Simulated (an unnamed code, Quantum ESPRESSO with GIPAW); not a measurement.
# Telling kinds of oxygen apart in SrAl₂Si₂O₈ glass

Aluminosilicate glass of composition Sr₂Al₄Si₄O₁₆, as a cell of 26 atoms that classical molecular dynamics quenched from the melt and PBE relaxed. Each point is one O atom, with its shielding from a GIPAW calculation (PBE, Quantum ESPRESSO) and its coupling from the field gradient by the unnamed code.

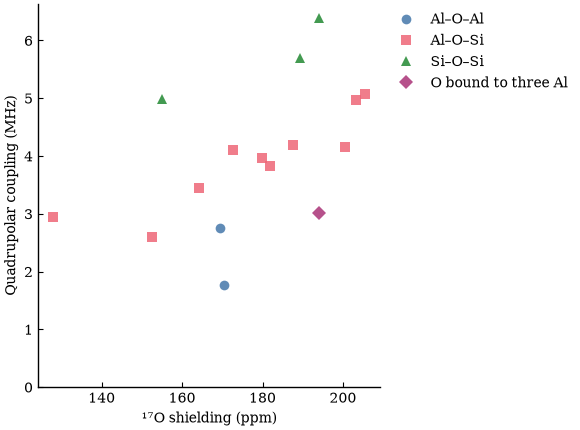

Oxygens in Al–O–Al bridges average 169.8 ppm and oxygens in Si–O–Si bridges 179.4 ppm. They overlap on this axis, so a line's position alone doesn't always tell them apart. The coupling parts them too: 5.7 MHz on average for the second, 2.3 MHz for the first. Computed so, ¹⁷O couplings come out about 10 to 20 % above those measured in silica. The cell is small and was cooled many orders of magnitude faster than a real melt, so the shares of the kinds of atom aren't those of the real glass; how the kinds differ is what it shows.

Wall times in the study that this comes from, which may hold more runs than are used here (PBE, SrAl2Si2O8, 26 atoms, k-mesh 2×2×2), on shared hosts:

| program | run | cutoff | hardware | wall time |
| --- | --- | --- | --- | --- |
| unnamed code | cell relaxation | 420 eV | 4 threads of Arm Neoverse N1 | 98 s |
| unnamed code | SCF and fields at the nuclei | 420 eV | 4 threads of Arm Neoverse N1 | 14 s |

Each time is that of one step. Some steps read the files of earlier runs, which need not all be listed here.

[This study's Quantum ESPRESSO runs used a patched development version (8.0dev).]
